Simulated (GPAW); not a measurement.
# Charge redistribution in MgB₂

MgB₂ in the hexagonal space group P6/mmm, a = 3.086 Å and c = 3.521 Å. Plotted is the density by PBE in GPAW (a 900 eV cutoff and 18 × 18 × 14 k-points) minus the superposed densities of free spherical atoms, in a plane that holds the shortest B–B distance. Red marks more electrons than in the free atoms, blue fewer; grey discs hide the 0.65 Å about each nucleus in or near the plane.

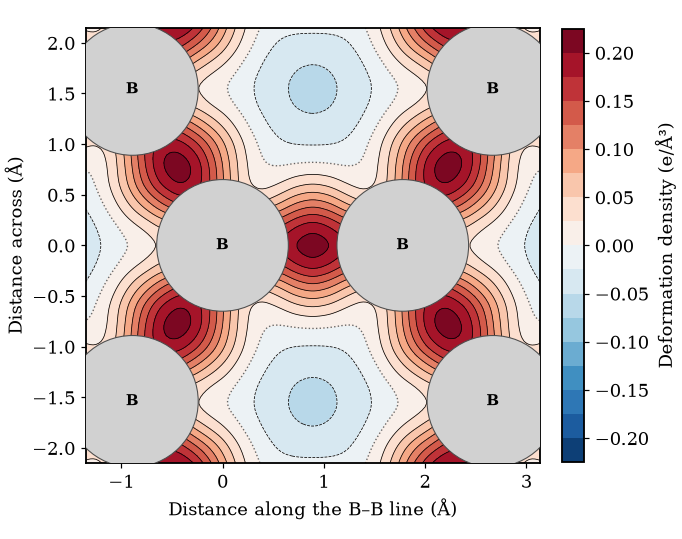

**Does electron density gather or thin out halfway between the two atoms?** It gathers: the map stands at 0.225 e/Å³ there.

**By how much does the density change from one colour step to the next?** By 0.025 e/Å³.

This pile-up between the nuclei is the sign of a covalent bond. Counted over the region closer to an atom than to any other, the charges are B −0.21 e and Mg +0.42 e (positive where electrons were lost). In the whole cell, more than half an ångström from the nuclei, the deformation density runs from −0.080 to 0.225 e/Å³.

Unless a measurement is named, the values are calculated.

Cost of the run (GPAW, SCF and density, PBE, MgB2, 3 atoms, k-mesh 18×18×14, cutoff 900 eV): 33 s of wall time on 4 MPI ranks of Arm Neoverse V1, shared host.
